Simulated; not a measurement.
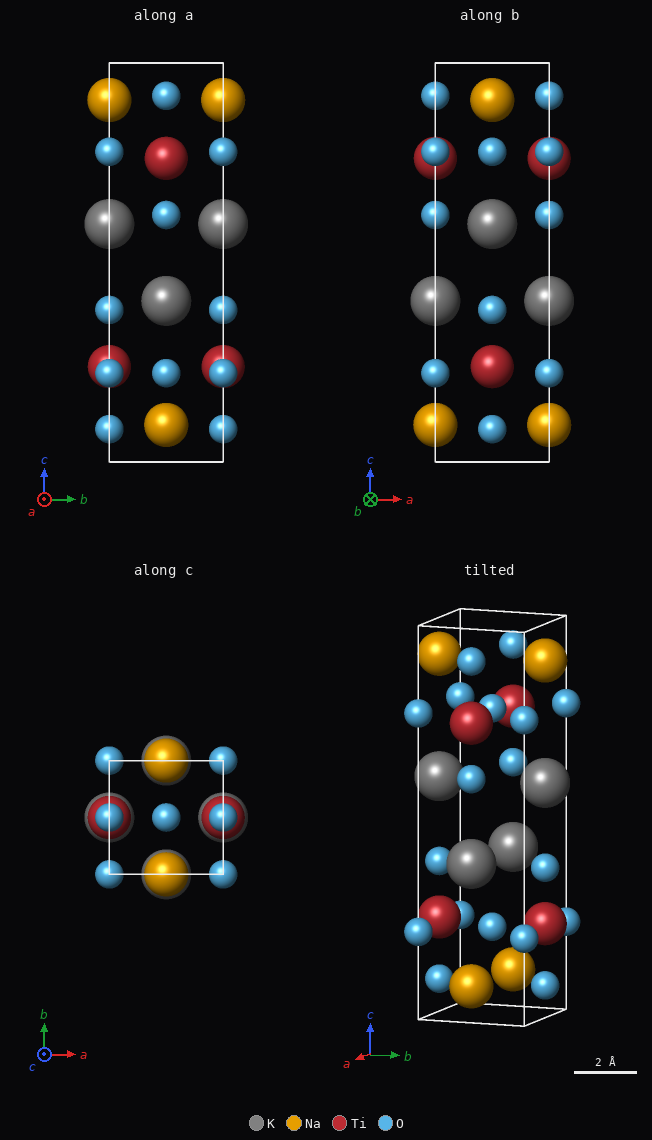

This spheres-only model is shown along the a axis, along the b axis, along the c axis and slightly off an axis. The conventional unit cell is outlined; an atom on or near a face, edge or corner is repeated at each equivalent position.

Lattice parameters: a = 3.706 Å, b = 3.706 Å, c = 12.995 Å, α = 90.00°, β = 90.00°, γ = 90.00°. Put a along x and b in the xy plane.

Q: Write down what is shown as a POSCAR file, with free fractional coordinates to two decimals.

A:
```
K Na Ti O
1.0
     3.706    0.000    0.000
     0.000    3.706    0.000
     0.000    0.000   12.995
K Na Ti O
2 2 2 8
Direct
  0.50 0.00 0.60
  0.00 0.50 0.40
  0.50 0.00 0.91
  0.00 0.50 0.09
  0.00 0.50 0.76
  0.50 0.00 0.24
  0.00 0.00 0.78
  0.50 0.50 0.78
  0.50 0.50 0.22
  0.00 0.00 0.22
  0.50 0.00 0.38
  0.00 0.50 0.62
  0.50 0.00 0.08
  0.00 0.50 0.92
```

The structure was taken from a generated cell, made by putting these elements into a known structure type (the compound may or may not exist in this form). The atoms were relaxed in a fixed cell with DFT, PAW plane waves, r2SCAN.

At this level of theory the cell isn't at rest (compressed, at 10 GPa), so its distances can differ from those at equilibrium, the more so the softer the solid.

Time and hardware: the run behind this (14 atoms in its input) needed 55 s of wall time on 2 threads of AMD EPYC 9B45 (Zen 5). Launch command: `dft run input.yaml --threads 2 --pin off --max-ram 3584MiB --backend cpu --events-out ev --progress --plain --runs-dir out`. The host was shared, and the program was a development build.
